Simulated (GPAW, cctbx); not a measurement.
# CrCu2Se4: deformation density and structure factors from DFT

Aim: compute the bonding part of the density of CrCu2Se4, find which reflections carry it, and see how it biases an ordinary refinement.

The start was made by putting kin elements into a known structure type; the compound need not exist, or be stable, in this form. All numbers below are calculated.

## Step 1: Find the equilibrium geometry

The density hangs on the geometry, so cell and atoms are relaxed first, with the symmetry held. The cutoff is set higher than for the density because stress converges slowly with plane waves.

Settings: GPAW 26.7.0, PBE, 570 eV, 3×3×3 k-points, Fermi–Dirac width 0.05 eV, spin-polarised, BFGS to 0.03 eV/Å.

```text
cell
1.0
     5.396000000    0.000000000    0.000000000
     0.000000000    5.396000000    0.000000000
    -2.698000000   -2.698000000    5.455000000
Se Cu Cr
4 2 1
Direct
0.103600000 0.103600000 0.738200000
0.634600000 0.634600000 0.738200000
0.896400000 0.365400000 0.261800000
0.365400000 0.896400000 0.261800000
0.000000000 0.500000000 0.000000000
0.500000000 0.000000000 0.000000000
0.000000000 0.000000000 0.000000000
```

```console
$ OMP_NUM_THREADS=1 mpirun -n 4 gpaw python run.py > gpaw.log
```

```text
BFGS:    0      -32.645556        0.172570
BFGS:    1      -32.646757        0.170100
BFGS:    2      -32.667874        0.116293
BFGS:    3      -32.669019        0.095812
...
BFGS:   10      -32.672863        0.083139
BFGS:   11      -32.673527        0.074028
BFGS:   12      -32.677230        0.020853
cell  5.4615 5.4615 6.8127  113.63 113.63 90.00
volume 167.407 A^3, largest force 0.008 eV/A, largest stress 0.14 GPa
```

After 12 steps the volume has changed by +5.4 % and the energy by -0.032 eV; the largest stress left is 0.14 GPa. It took 5 min on 4 cores of Arm Neoverse V1 (shared host), peak memory 1.7 GiB.

Relaxed structure: I-42m (no. 121), a = 5.4615 Å, b = 5.4615 Å, c = 11.2247 Å, α = 90.00°, β = 90.00°, γ = 90.00°.

| atom | mult. | x | y | z |
| --- | --- | --- | --- | --- |
| Se1 | 8 | 0.2675 | 0.7325 | 0.3741 |
| Cu1 | 4 | 1/2 | 0 | 0 |
| Cr1 | 2 | 0 | 0 | 0 |

## Step 2: The all-electron density

X-rays see the whole electron density, so the PAW density is rebuilt with its core regions. Subtracting spherical free atoms from the same code cancels the cores and leaves the deformation density Δρ, the part due to bonding.

Settings: PBE, 450 eV, 4×4×4 k-points, Fermi–Dirac width 0.05 eV, spin-polarised; primitive cell of 7 atoms.

```console
$ OMP_NUM_THREADS=1 mpirun -n 4 gpaw python run.py > gpaw.log
```

```text
|iter:   1|       0s |  -43.850921 | +0.24 |       |  +2.9824|
|iter:   2|       3s |  -33.163025 | -0.46 | -0.56 |  +2.9001|
|iter:   3|       6s |  -32.644219 | -2.12 | -0.90 |  +2.7825|
...
|iter:  17|      50s |  -32.558472c| -6.97 | -4.23c|  +0.0009|
|iter:  18|      53s |  -32.558472c| -7.26 | -4.59c|  +0.0001|
|iter:  19|      56s |  -32.558473c| -7.73c| -4.85c|  -0.0002|
```

```text
gpts.py:43: UserWarning: Initial realspace grid (27,27,35) inconsistent with symmetries.
gpts.py:43: UserWarning: Initial realspace grid (27,27,35) inconsistent with symmetries.
gpts.py:43: UserWarning: Initial realspace grid (27,27,35) inconsistent with symmetries.
gpts.py:43: UserWarning: Initial realspace grid (27,27,35) inconsistent with symmetries.
gpts.py:70: UserWarning: Using symmetrized grid: (35,35,35).
gpts.py:70: UserWarning: Using symmetrized grid: (35,35,35).
gpts.py:70: UserWarning: Using symmetrized grid: (35,35,35).
gpts.py:70: UserWarning: Using symmetrized grid: (35,35,35).
grid (70, 70, 70)  electrons 218.000  moved by bonding 1.505 e
deformation density beyond 0.5 A of the nuclei: max 0.158, min -0.388 e/A^3
atom        x       y       z   Voronoi charge  moment
Se1    0.6416  0.1066  0.7483     -0.087       0.00
Se2    0.1066  0.6416  0.7483     -0.087       0.00
Se3    0.8934  0.8934  0.2517     -0.087       0.00
Se4    0.3584  0.3584  0.2517     -0.087       0.00
Cu5    0.5000  0.0000  0.0000      0.106       0.00
Cu6    0.0000  0.5000  0.0000      0.106       0.00
Cr7    0.0000  0.0000  0.0000      0.135      -0.00
mean inner potential of superposed free atoms 13.466 V
total magnetic moment -0.000 muB
```

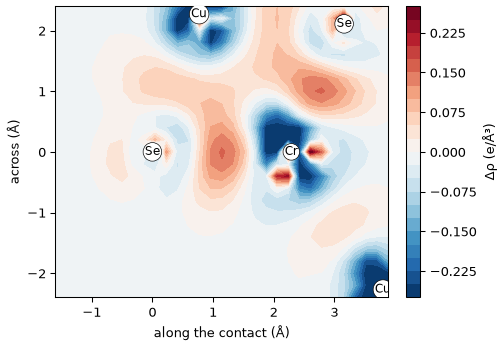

Deformation density in a plane through the shortest contact of the Se atom at the origin; red gains electrons, blue loses them.

Se gains most (-0.09 e) and Cr loses most (+0.14 e), as electronegativity suggests. Such charges fall far short of formal ones, since overlapping free atoms already put density on their neighbours. Along the shortest contact from the Se atom at the map's origin, Se–Cr at 2.29 Å, Δρ is +0.15 e/Å³ at the midpoint: a bond charge, the mark of covalency. At the midpoints of other shortest contacts it is +0.07 (Se–Cu, 2.40 Å) and +0.04 (Cu–Cr, 2.73 Å) e/Å³. Point values carry grid noise of about 0.01 e/Å³. The moments given at the start die out. The run needed 19 iterations, 68 s.

## Step 3: From the density to structure factors

The Fourier components of Δρ, added to those of the free atoms, give the static X-ray structure factors; the Mott–Bethe relation turns them into the Fourier components V of the potential that fast electrons feel.

```text
static structure factors of the conventional cell: F in electrons, V (Mott-Bethe) in volts
   h  k  l      d  |F| table  |F| free   |F| DFT   change   |V| free  |V| DFT  change %
   0  0  2  5.6124   151.259   151.054   151.231    0.177     4.300    4.224     -1.8
   1  0  1  4.9110    62.810    62.704    62.840    0.136     2.071    2.027     -2.2
   1  1  0  3.8619    59.970    59.853    59.584   -0.269     0.995    1.050      5.5
   1  1  2  3.1814   235.939   236.016   236.556    0.540     5.722    5.644     -1.4
   1  0  3  3.0867    21.147    20.921    20.440   -0.481     0.736    0.799      8.5
   0  0  4  2.8062    87.680    88.583    89.835    1.252     2.086    1.951     -6.5
   2  0  0  2.7308    81.741    82.665    83.855    1.189     1.918    1.797     -6.3
   2  0  2  2.4555   132.189   131.362   130.260   -1.102     2.934    3.025      3.1
   2  1  1  2.3866    38.300    38.197    38.145   -0.052     0.942    0.953      1.3
   1  1  4  2.2701    58.729    58.299    58.176   -0.124     0.932    0.942      1.0
   1  0  5  2.0764    18.450    18.270    17.713   -0.558     0.544    0.577      6.0
   2  1  3  2.0453    57.660    57.511    57.117   -0.394     1.301    1.326      1.9
   2  0  4  1.9571   312.372   311.497   310.118   -1.379     6.182    6.254      1.2
   2  2  0  1.9309   306.086   305.207   303.948   -1.259     6.016    6.080      1.1
```

The largest X-ray change is -1.38 e on 204, 0.4 % of |F|. For electrons V goes as (Z − F)/g², so a change of F counts against Z − F, which is small at low angle and wherever the atoms' terms cancel: |V| of 103 moves by +8.5 % (0.74 to 0.80 V) against -2.3 % in |F|. The last three rows still change by up to 1.38 e; the table stops while the angles are still low. The tabulated Hartree–Fock atoms differ from the free DFT atoms by up to 0.92 e, so the choice of reference atom matters too.

## Step 4: How cheap can the run be?

Cutoff and k-mesh: one is changed at a time, to find what the result needs.

| run | ΔF 004 (e) | ΔF 200 (e) | ΔF 202 (e) | q(Se) (e) | moved (e) | time |
| --- | --- | --- | --- | --- | --- | --- |
| 450 eV 4×4×4 | +1.252 | +1.189 | -1.102 | -0.087 | 1.505 | 68 s |
| 250 eV 4×4×4 | +1.259 | +1.198 | -1.111 | -0.088 | 1.527 | 25 s |
| 350 eV 4×4×4 | +1.263 | +1.201 | -1.114 | -0.086 | 1.528 | 43 s |
| 750 eV 4×4×4 | +1.251 | +1.186 | -1.099 | -0.086 | 1.502 | 2.2 min |
| 450 eV 2×2×2 | +1.232 | +1.212 | -1.093 | -0.089 | 1.495 | 27 s |
| 450 eV 3×3×3 | +1.264 | +1.191 | -1.108 | -0.087 | 1.509 | 34 s |

Within 0.03 e of the base on all three: 250 eV 4×4×4, 450 eV 2×2×2, 450 eV 3×3×3, 350 eV 4×4×4 and 750 eV 4×4×4; the cheapest takes 0.37 of the base's time. The largest error, 0.023 e, comes with 450 eV 2×2×2. Times are from shared hosts.

## Step 5: What a spherical-atom refinement makes of it

Routine crystallography fits spherical atoms. To see the bias, intensities are simulated from tabulated atoms plus the DFT change ΔF, so that bonding alone can misfit (7704 reflections of the full sphere, merged to the counts below, to 0.45 Å, 1 % proportional noise plus counting noise, assumed isotropic U as listed, Δρ smeared by the mean U) and refined with cctbx over different ranges.

| range | data | R1 | GooF | U Se1 (true 0.0065) | U Cu1 (true 0.0068) | U Cr1 (true 0.0073) | largest shift (Å) | Δρ max, min (e/Å³) |
| --- | --- | --- | --- | --- | --- | --- | --- | --- |
| all data | 1054 | 0.0062 | 1.04 | 0.0065 | 0.0068 | 0.0073 | 0.0001 | 0.24, -0.36 |
| low resolution, d > 0.84 | 176 | 0.0043 | 1.17 | 0.0064 | 0.0067 | 0.0075 | 0.0001 | 0.10, -0.17 |
| high order, d < 0.75 | 814 | 0.0073 | 0.99 | 0.0065 | 0.0068 | 0.0073 | 0.0001 | 0.20, -0.24 |
| occupancies free, d > 0.7 | 295 | 0.0043 | 1.08 | 0.0065 | 0.0067 | 0.0069 | 0.0001 | 0.13, -0.13 |

With all data GooF is 1.04, so at this noise the bonding hardly shows; the top residual peak, near noise level, lies 1.43 Å from Cu and 1.55 Å from Se, between them. No U is off by more than 3 s.u. at low resolution. With Se1 held at 1 and the scale free, the other occupancies refine to Cu1 0.997(0.001) and Cr1 0.988(0.002), on sites that are all full: they absorb part of the misfit, and only ratios to the fixed site mean anything.

## Step 6: Answer

Bonding moves 1.50 e in the primitive cell of CrCu2Se4 and changes the structure factors of the conventional cell in the table above by at most 1.38 e (204, 0.4 %), and among reflections above 2 % of the strongest by up to 3.1 % (105). The shortest bond, Se–Cr, has Δρ = +0.15 e/Å³ at its midpoint, a covalent bond charge. Within 0.03 e of the base on all three: 250 eV 4×4×4, 450 eV 2×2×2, 450 eV 3×3×3, 350 eV 4×4×4 and 750 eV 4×4×4; the cheapest takes 0.37 of the base's time. The largest error, 0.023 e, comes with 450 eV 2×2×2. With all data GooF is 1.04, so at this noise the bonding hardly shows. Limits: static density, frozen cores, no spin–orbit coupling.

[Outputs are excerpts: Python notices, other lines and further rows are left out; steps that failed or that the build refused (PBEsol, TPSS) are not shown.]

[Logs are printed without paths, hosts, clocks, repeated set-up lines and the standing remarks that a program may print on its own settings, such as how far it seeks lower states.]
